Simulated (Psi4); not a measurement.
# M06-2X/aug-cc-pVDZ run of C2H3BF− (SMILES C#C[BH2-]F)

Aim: the vertical ionisation energy of C2H3BF− at M06-2X/aug-cc-pVDZ, from 2 runs. 

The results are computed with Psi4 1.11.

2 further runs of the same task are left out: 2 set aside as unsound or not needed.

## Step 1: The structure to begin with

The species is C2H3BF− (7 atoms), meant as a singlet with charge -1. SMILES: `C#C[BH2-]F`. Geometry: relaxed at GFN2-xTB.

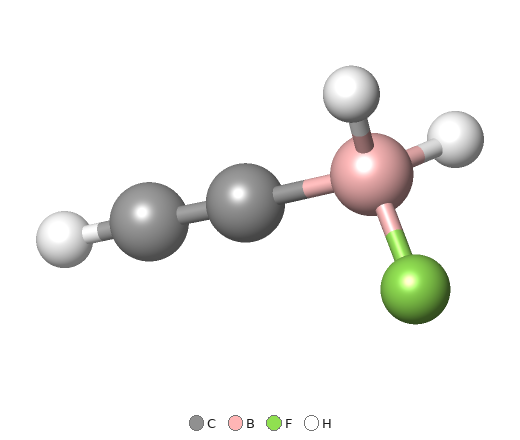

Viewed from a chosen angle; carbon grey, boron pink, fluorine green, hydrogen white.

## Step 2: Energy and forces at M06-2X/aug-cc-pVDZ

The input, calc.in:

```
memory 1.6 GB

molecule molecule1 {
  -1 1
  C     -1.187890     1.129420    -0.749220
  C     -0.389280     0.381270    -0.248580
  B      0.683210    -0.571370     0.416930
  F      0.184850    -1.935810     0.437620
  H     -1.897590     1.778800    -1.193510
  H      0.887120    -0.225400     1.576110
  H      1.719590    -0.556920    -0.239360
  units angstrom
  symmetry c1
  no_reorient
  no_com
}

set basis aug-cc-pVDZ
set puream true
set e_convergence 1e-09
set d_convergence 1e-08
set scf_type pk
set dft_radial_points 99
set dft_spherical_points 590

e_tot, wfn = gradient("m06-2x", return_wfn=True)
oeprop(wfn, "WIBERG_LOWDIN_INDICES", "MULLIKEN_CHARGES", "QUADRUPOLE", title="M06-2X")
```

Command:

```
$ psi4 -i calc.in -o calc.out -n 1
```

calc.out:

```text
[...]
  Running in c1 symmetry.
[...]
  Nuclear repulsion =   87.442701611003159
[...]
  Multiplicity = 1
[...]
  Nalpha       = 15
  Nbeta        = 15
[...]
    Number of basis functions: 119
[...]
   @RKS iter   1:  -202.41948024772640   -9.02786e-01   5.42978e-03 DIIS/ADIIS
[...]
   @RKS iter  12:  -202.68222128745776   -4.74643e-12   2.91009e-09 DIIS
[...]
    Orbital Energies [Eh]
    ---------------------
    Doubly Occupied:
       1A    -24.994158     2A    -10.348230     3A    -10.343844
       4A     -6.829958     5A     -1.063714     6A     -0.650555
       7A     -0.450615     8A     -0.395828     9A     -0.302910
      10A     -0.288628    11A     -0.284055    12A     -0.177712
      13A     -0.176643    14A     -0.151354    15A     -0.114557
[...]
  @RKS Final Energy:  -202.68222128745776
   => Energetics <=
    Nuclear Repulsion Energy =             87.4427016110031587
    One-Electron Energy =                -456.5351161608188590
    Two-Electron Energy =                 179.2242874771239940
    DFT Exchange-Correlation Energy =     -12.8140942147660564
    Empirical Dispersion Energy =           0.0000000000000000
    VV10 Nonlocal Energy =                  0.0000000000000000
    Total Energy =                       -202.6822212874577644
[...]
  -Total Gradient:
     Atom            X                  Y                   Z
    ------   -----------------  -----------------  -----------------
       1        0.022804857762    -0.021070487097     0.014326872488
       2       -0.021106480701     0.017708169781    -0.012943219936
       3       -0.005272278083     0.007753026286    -0.003800737476
       4        0.004184290585     0.008113742365     0.000441905961
       5        0.005555779333    -0.005095395259     0.003450078748
       6       -0.001955911099    -0.004218110352    -0.003199255929
       7       -0.004221643991    -0.003308024175     0.001740618483
[...]
 Multipole Moments:
 ------------------------------------------------------------------------------------
     Multipole            Electronic (a.u.)      Nuclear  (a.u.)        Total (a.u.)
 ------------------------------------------------------------------------------------
 L = 1.  Multiply by 2.5417464519 to convert [e a0] to [Debye]
 Dipole X            :          6.3751677           -6.9432317           -0.5680640
 Dipole Y            :         20.4481752          -19.3102042            1.1379710
 Dipole Z            :         -0.8075977            0.3395271           -0.4680706
 Magnitude           :                                                    1.3552730
 L = 2.  Multiply by 1.3450342976 to convert [e a0^2] to [Debye ang]
 Quadrupole XX       :        -92.5065485           69.1427934          -23.3637551
 Quadrupole XY       :         67.3329722          -66.5849601            0.7480121
[...]
  Mulliken Charges: (a.u.)
   Center  Symbol    Alpha    Beta     Spin     Total
       1     C     2.32167  2.32167  0.00000  1.35665
       2     C     3.42373  3.42373  0.00000 -0.84747
       3     B     3.11418  3.11418  0.00000 -1.22836
       4     F     4.81729  4.81729  0.00000 -0.63458
       5     H     0.83178  0.83178  0.00000 -0.66357
       6     H     0.24580  0.24580  0.00000  0.50841
       7     H     0.24554  0.24554  0.00000  0.50892
   Total alpha = 15.00000, Total beta = 15.00000, Total charge = -1.00000
  Wiberg Bond Indices using Orthogonal Lowdin Orbitals:
[...]
```

Wall time 45 s (1 thread of Intel Xeon 6975P-C (Granite Rapids), shared host); peak memory 0.73 GiB.

## Step 3: Doublet neutral C2H3BF: a single-point energy at UM06-2X/aug-cc-pVDZ

The input, input.in:

```
memory 1600 mb

molecule m {
  0 2
  C     -1.187890     1.129420    -0.749220
  C     -0.389280     0.381270    -0.248580
  B      0.683210    -0.571370     0.416930
  F      0.184850    -1.935810     0.437620
  H     -1.897590     1.778800    -1.193510
  H      0.887120    -0.225400     1.576110
  H      1.719590    -0.556920    -0.239360
  symmetry c1
}

set reference uks
set puream true
set e_convergence 1e-09
set d_convergence 1e-08
set scf_type pk
set dft_radial_points 99
set dft_spherical_points 590
set maxiter 200

energy_value, wavefunction = energy("m06-2x/aug-cc-pVDZ", return_wfn=True)
```

Command:

```
$ psi4 -i input.in -o input.out -n 1
```

input.out:

```text
[...]
  Running in c1 symmetry.
[...]
  Nuclear repulsion =   87.442701611003159
[...]
  Multiplicity = 2
[...]
  Nalpha       = 15
  Nbeta        = 14
[...]
    Number of basis functions: 119
[...]
   @UKS iter   1:  -202.36909800435120   -8.52404e-01   4.24598e-03 DIIS/ADIIS
[...]
   @UKS iter  16:  -202.52307253379246   -1.33582e-11   6.46510e-09 DIIS
[...]
   @S^2 Observed:                7.654774258E-01
[...]
    Orbital Energies [Eh]
    ---------------------
    Alpha Occupied:
       1A    -25.233182     2A    -10.604581     3A    -10.582506
       4A     -7.091852     5A     -1.297716     6A     -0.899873
       7A     -0.689870     8A     -0.636236     9A     -0.537315
      10A     -0.535390    11A     -0.527338    12A     -0.432023
      13A     -0.427284    14A     -0.389194    15A     -0.380535
    Alpha Virtual:
      16A     -0.003560    17A      0.012556    18A      0.018599
      19A      0.020666    20A      0.028180    21A      0.034605
      22A      0.037203    23A      0.063785    24A      0.076394
      25A      0.089465    26A      0.093110    27A      0.096408
[...]
  @UKS Final Energy:  -202.52307253379246
   => Energetics <=
    Nuclear Repulsion Energy =             87.4427016110031587
    One-Electron Energy =                -449.5495198759168716
    Two-Electron Energy =                 172.2367281750567827
    DFT Exchange-Correlation Energy =     -12.6529824439354996
    Empirical Dispersion Energy =           0.0000000000000000
    VV10 Nonlocal Energy =                  0.0000000000000000
    Total Energy =                       -202.5230725337924582
[...]
 Multipole Moments:
 ------------------------------------------------------------------------------------
     Multipole            Electronic (a.u.)      Nuclear  (a.u.)        Total (a.u.)
 ------------------------------------------------------------------------------------
 L = 1.  Multiply by 2.5417464519 to convert [e a0] to [Debye]
 Dipole X            :         -0.2088934           -0.0459370           -0.2548304
 Dipole Y            :         -2.5214251            3.6893934            1.1679683
 Dipole Z            :          0.3639456           -0.6934090           -0.3294634
 Magnitude           :                                                    1.2400139
[...]
```

Wall time 68 s (1 thread of Intel Xeon 6975P-C (Granite Rapids), shared host); peak memory 0.74 GiB.

## Step 4: What came out

Level: M06-2X/aug-cc-pVDZ.

```
                                                              quantity          value
                                         singlet C2H3BF−: total energy  -202.68222 Eh
                                          singlet C2H3BF−: HOMO energy       -3.12 eV
                                          singlet C2H3BF−: LUMO energy        2.69 eV
singlet C2H3BF−: HOMO–LUMO gap (to an unbound level, set by the basis)        5.81 eV
                             singlet C2H3BF−: largest force on an atom     1.758 eV/Å
                                  doublet neutral C2H3BF: total energy  -202.52307 Eh
                                 doublet neutral C2H3BF: dipole moment         3.15 D
            doublet neutral C2H3BF: HOMO energy (highest over α and β)      -10.16 eV
             doublet neutral C2H3BF: LUMO energy (lowest over α and β)       -5.56 eV
                                          doublet neutral C2H3BF: ⟨S²⟩          0.765
                   vertical detachment energy (to the doublet neutral)       4.331 eV
```

In words: The vertical ionisation energy comes to 4.33 eV (418 kJ/mol). The largest force (singlet C2H3BF−) is 1.76 eV/Å: the shape isn't a stationary point for this species at this level. The negative HOMO energy of the first species, 3.12 eV, lies 1.21 eV below that difference.
